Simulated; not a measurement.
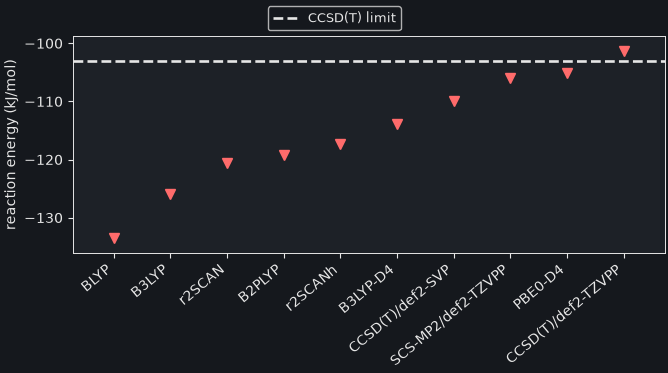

Electronic reaction energy of C₄H₁₀Sn (C[CH2][Sn][CH2]C) [singlet] + H₂O (O) → C₂H₆OSn (C[CH2][Sn][OH]) [singlet] + C₂H₆ (CC) (SMILES in brackets) at several levels (functionals in def2-TZVPP unless a basis is named), isolated molecules at PBE0-D4 triple-zeta geometries, minima by their frequencies, no zero-point or thermal terms. The line is frozen-core CCSD(T) at the basis limit (MP2 extrapolated from triple and quadruple zeta, plus CCSD(T) less MP2 in a smaller set). B2PLYP holds a correlation term that converges slowly with the basis, so part of the distance to the limit is basis error. No dispersion term is added to BLYP, B3LYP, r2SCAN, B2PLYP and r2SCANh. The distance of CCSD(T)/def2-SVP, SCS-MP2/def2-TZVPP and CCSD(T)/def2-TZVPP to the limit includes basis error. Core potentials past Kr.

Question: What range do the values span, the line included?

Answer: From −133.5 kJ/mol (BLYP) to −101.4 kJ/mol (CCSD(T)/def2-TZVPP).

Question: Give the values.

Answer:
| level | kJ/mol | less CCSD(T) limit |
| --- | --- | --- |
| BLYP | −133.5 | −30.4 |
| B3LYP | −125.9 | −22.7 |
| r2SCAN | −120.6 | −17.5 |
| B2PLYP | −119.2 | −16.1 |
| r2SCANh | −117.3 | −14.2 |
| B3LYP-D4 | −113.9 | −10.8 |
| CCSD(T)/def2-SVP | −109.9 | −6.8 |
| SCS-MP2/def2-TZVPP | −106.0 | −2.9 |
| PBE0-D4 | −105.2 | −2.0 |
| CCSD(T)/def2-TZVPP | −101.4 | 1.7 |
| CCSD(T) limit | −103.1 | 0.0 |

Note: outer-core shells are correlated without core-valence functions, which makes the correlated values less sure; spin-orbit coupling is left out, and with Sn it can shift these values; one conformer of each flexible molecule.
